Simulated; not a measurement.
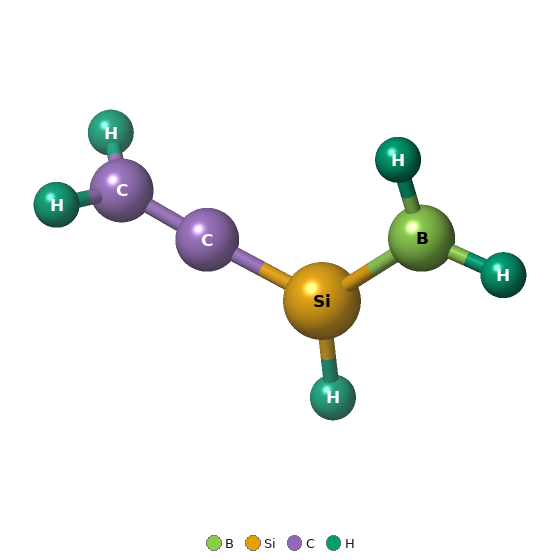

Computed geometry: PBE0-D4/def2-TZVP optimisation. No frequency run is at hand to confirm it as a minimum. Method: RKS PBE0-D4/def2-TZVPP.

Estimate the HOMO energy (Kohn–Sham orbital).

Answer. −6.54 eV.

What is the dispersion correction?

Answer. −14.1 kJ/mol.

Estimate the HOMO–LUMO gap.

Answer. 3.75 eV.

The PBE0-D4/def2-TZVPP run behind this (9 atoms in its input) took 2.9 s on 2 threads of Arm Neoverse V1. The host was shared with other jobs. The program was a development build.
